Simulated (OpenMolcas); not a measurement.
# Excited-state calculation, with input and output: AlH₃ (part 1 of 2)

AlH₃, computed with CASSCF/ANO-L-VDZP (OpenMolcas 26.06).

The geometry comes from this level: GFN2-xTB.

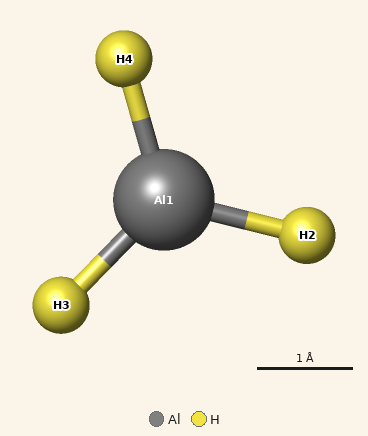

**Figure 1.** The input geometry (ball-and-stick view, seen at a tilt; atoms are numbered from 1 in the order of the input). Sticks mark near contacts.

Input
```
>>> EXPORT MOLCAS_PRINT=2
&GATEWAY
Coord=struct.xyz
Basis=ANO-L-VDZP
Group=NoSym
&SEWARD
&RASSCF
FileOrb=$CurrDir/step2.RasOrb
Spin=1
Nactel=4 0 0
Inactive=6
Ras2=4
CIRoot=3 3 1
OrbListing=Nothing
OrbAppear=Compact
&RASSI
NrOfJobIphs=1 all
```

File struct.xyz
```
4

Al    -0.000010    -0.000020     0.000020
H      1.552650    -0.030520     0.014610
H     -0.749810     1.359840    -0.019120
H     -0.802830    -1.329300     0.004480
```

Command:
```bash
export MOLCAS_MEM=1860
pymolcas step4.inp > step4.log
```

Log
```
--- Start Module: gateway ---

                                              &GATEWAY

                       available to each process: 1.9 GB of memory, 1 thread

++    Symmetry information:
      ---------------------

                    Character Table for C1

                             E
                    a        1  x, y, xy, Rz, z, xz, Ry, yz, Rx, I
--

++    Basis set information:
      ----------------------

      Basis set label: AL.ANO-L...4S3P1D.

      Electronic valence basis set:
      ------------------
      Associated Effective Charge  13.000000 au
      Associated Actual Charge     13.000000 au
      Nuclear Model: Point charge

      Shell  nPrim  nBasis  Cartesian Spherical Contaminant
         s      17       4        X
         p      12       3        X
         d       5       1                 X

      Basis set label: H.ANO-L...2S1P.

      Electronic valence basis set:
      ------------------
      Associated Effective Charge   1.000000 au
      Associated Actual Charge      1.000000 au
      Nuclear Model: Point charge

      Shell  nPrim  nBasis  Cartesian Spherical Contaminant
         s       8       2        X
         p       4       1        X
--

++    Molecular structure info:
      -------------------------

                    ************************************************
                    **** Cartesian Coordinates / bohr, angstrom ****
                    ************************************************

     Center  Label                x              y              z                     x              y              z
        1      AL1             -0.000019      -0.000038       0.000038             -0.000010      -0.000020       0.000020
        2      H2               2.934083      -0.057674       0.027609              1.552650      -0.030520       0.014610
        3      H3              -1.416936       2.569725      -0.036132             -0.749810       1.359840      -0.019120
        4      H4              -1.517129      -2.512013       0.008466             -0.802830      -1.329300       0.004480

                    ***************************************
                    *    InterNuclear Distances / bohr    *
                    ***************************************

               1 AL1           2 H2            3 H3            4 H4
    1 AL1      0.000000
    2 H2       2.934798        0.000000
    3 H3       2.934730        5.083174        0.000000
    4 H4       2.934572        5.083054        5.082921        0.000000

                    *******************************************
                    *    InterNuclear Distances / angstrom    *
                    *******************************************

               1 AL1           2 H2            3 H3            4 H4
    1 AL1      0.000000
    2 H2       1.553028        0.000000
    3 H3       1.552992        2.689900        0.000000
    4 H4       1.552909        2.689836        2.689766        0.000000

                    **************************************
                    *    Valence Bond Angles / degree    *
                    **************************************
                          Atom centers                 Phi
                      2 H2       1 AL1      3 H3       120.00
                      2 H2       1 AL1      4 H4       120.00
                      3 H3       1 AL1      4 H4       120.00
--

            Nuclear Potential Energy             13.87945964 au

--- Stop Module: gateway /rc=_RC_ALL_IS_WELL_ ---

--- Start Module: seward ---

                                              &SEWARD

                       available to each process: 1.9 GB of memory, 1 thread

               SEWARD will generate:
                  Multipole Moment integrals up to order  2
                  Kinetic Energy integrals
                  Nuclear Attraction integrals (point charge)
                  One-Electron Hamiltonian integrals
                  Velocity integrals
                  Orbital angular momentum around ( -0.0000  -0.0000   0.0000 )
                  Velocity quadrupole around ( -0.0000  -0.0000   0.0000 )
                  Two-Electron Repulsion integrals

                   Integrals are discarded if absolute value <: 1.00E-14
                   Integral cutoff threshold is set to       <: 1.00E-16

            Nuclear Potential Energy             13.87945964 au

      Basis set specifications :
      Symmetry species         a
      Basis functions           33

--- Stop Module: seward /rc=_RC_ALL_IS_WELL_ ---
--- Module seward spent 1 second ---

--- Start Module: rasscf ---

                                              &RASSCF

                       available to each process: 1.9 GB of memory, 1 thread

      Header of the ONEINT file:
      --------------------------

      OrdInt status: non-squared

      Cartesian coordinates in angstrom:
      -----------------------------------------------------
      No.  Label        X            Y            Z
      -----------------------------------------------------
       1   AL1       -0.00001000  -0.00002000   0.00002000
       2   H2         1.55265000  -0.03052000   0.01461000
       3   H3        -0.74981000   1.35984000  -0.01912000
       4   H4        -0.80283000  -1.32930000   0.00448000
      -----------------------------------------------------
      Nuclear repulsion energy =   13.87945964

++    Wave function specifications:
      -----------------------------

      Number of closed shell electrons          12
      Number of electrons in active shells       4
      Max number of holes in RAS1 space          0
      Max nr of electrons in RAS3 space          0
      Number of inactive orbitals                6
      Number of active orbitals                  4
      Number of secondary orbitals              23
      Spin quantum number                      0.0
      State symmetry                             1
--

++    Orbital specifications:
      -----------------------

      Symmetry species                           1
                                                 a
      Frozen orbitals                            0
      Inactive orbitals                          6
      Active orbitals                            4
      RAS1 orbitals                              0
      RAS2 orbitals                              4
      RAS3 orbitals                              0
      Secondary orbitals                        23
      Deleted orbitals                           0
      Number of basis functions                 33
--

++    CI expansion specifications:
      ----------------------------

      Number of CSFs                            20
      Number of spin combinations               21
      Number of determinants                    36
      Number of root(s) required                 3
      Root chosen for geometry opt.              3
      CI roots used                              1     2     3
      weights                                0.333 0.333 0.333
      highest root included in the CI            3
      max. size of the explicit Hamiltonian     20
--

++    Optimization specifications:
      ----------------------------

      RASSCF algorithm: Conventional
      Maximum number of macro iterations       200
      Maximum number of SX iterations          100
      Threshold for RASSCF energy            1.000E-08
      Threshold for max MO rotation          1.000E-01
      Threshold for max BLB element          1.000E-04
      Level shift parameter                  5.000E-01
      Make Quasi-Newton update
--

      The MO-coefficients are taken from the file:
      step2.RasOrb
      Title: RASSCF average (pseudo-natural) orbitals

      Total molecular charge    0.00

      ************************************************************************************************************************
      *                                            Wave function control section                                             *
      ************************************************************************************************************************

                                         RASSCF iterations: Energy and convergence statistics
                                         ----------------------------------------------------

          iter iter root      energy       change     param      element    value   shift minimum  type update hh:mm:ss
 Nr of preliminary CI iterations:   1
        1   1    3    0  -243.49727530    0.00E+00  -9.23E-06    6  15 1 -3.78E-06   0.25   0.00    SX    NO    0:00:00
        2   1    3    0  -243.49727530   -6.46E-11  -6.02E-06    6  15 1 -1.78E-06   0.25   0.00    SX    NO    0:00:00
        3   1    3    0  -243.49727530   -1.94E-11  -3.72E-06    6  15 1 -8.51E-07   0.25   0.00    SX    NO    0:00:00
        4   1    2    0  -243.49727530   -6.37E-12  -2.17E-06    6  15 1 -4.16E-07   0.25   0.00    SX    NO    0:00:00
      Convergence after  4 iterations
        5   1    2    0  -243.49727530   -2.79E-12  -2.17E-06    6   8 1  2.38E-07   0.25   0.00    SX    NO    0:00:00

      ************************************************************************************************************************
                                                      Wave function printout:
                       occupation of active orbitals, and spin coupling of open shells (u,d: Spin up or down)
      ************************************************************************************************************************

      Note: transformation to natural orbitals
      has been made, which may change the order of the CSFs.

      printout of CI-coefficients larger than  0.05 for root  1
      energy=    -243.651003
      conf/sym  1111     Coeff  Weight
             1  2200  -0.99358 0.98721
             3  2u0d   0.05257 0.00276
             8  2002   0.09817 0.00964

      printout of CI-coefficients larger than  0.05 for root  2
      energy=    -243.424436
      conf/sym  1111     Coeff  Weight
             2  2ud0   0.98158 0.96351
             7  20ud   0.18805 0.03536

      printout of CI-coefficients larger than  0.05 for root  3
      energy=    -243.416387
      conf/sym  1111     Coeff  Weight
             4  u2d0  -0.99091 0.98191
            10  udud   0.05237 0.00274
            15  uudd  -0.07707 0.00594
            17  u0d2  -0.09701 0.00941

      Natural orbitals and occupation numbers for root  1
      sym 1:   1.999479   1.979963   0.000681   0.019877

      Natural orbitals and occupation numbers for root  2
      sym 1:   1.997744   1.000600   1.000000   0.001656

      Natural orbitals and occupation numbers for root  3
      sym 1:   1.000000   1.979567   1.000000   0.020433

      ************************************************************************************************************************
      *                                                    Final results                                                     *
      ************************************************************************************************************************

++    Final optimization conditions:
      ------------------------------

      Average CI energy                            -243.49727530
      RASSCF energy for state  3                   -243.41638740
      Super-CI energy                                -0.00000000
      RASSCF energy change                           -0.00000000
      Max change in MO coefficients              -3.079E-06
      Max non-diagonal density matrix element    -2.170E-06
      Maximum BLB matrix element                  2.381E-07
      (orbital pair   6,   8 in symmetry   1)
      Norm of electronic gradient            9.771E-02
--

      Final state energy(ies):
      ------------------------

::    RASSCF root number  1 Total energy:   -243.65100254
::    RASSCF root number  2 Total energy:   -243.42443597
::    RASSCF root number  3 Total energy:   -243.41638740
      Von Neumann Entropy (Root   1) =  0.08480

      Mulliken population analysis for root number:  1
      -----------------------------------------------

++    Molecular charges:
      ------------------

      Mulliken charges per centre
      ---------------------------

                AL1     H2      H3      H4
      Total   12.6948  1.1192  1.0669  1.1191

      N-E      0.3052 -0.1192 -0.0669 -0.1191

      Total electronic charge=   16.000000

      Total            charge=   -0.000000
--

      Expectation values of various properties for root number:  1
      -----------------------------------------------------------

++    Molecular properties:
      ---------------------
```

The OpenMolcas run behind this (4 atoms in its input) needed 5.1 s of wall time on one thread of AMD EPYC 7R43 (Zen 3). The host was shared with other jobs.
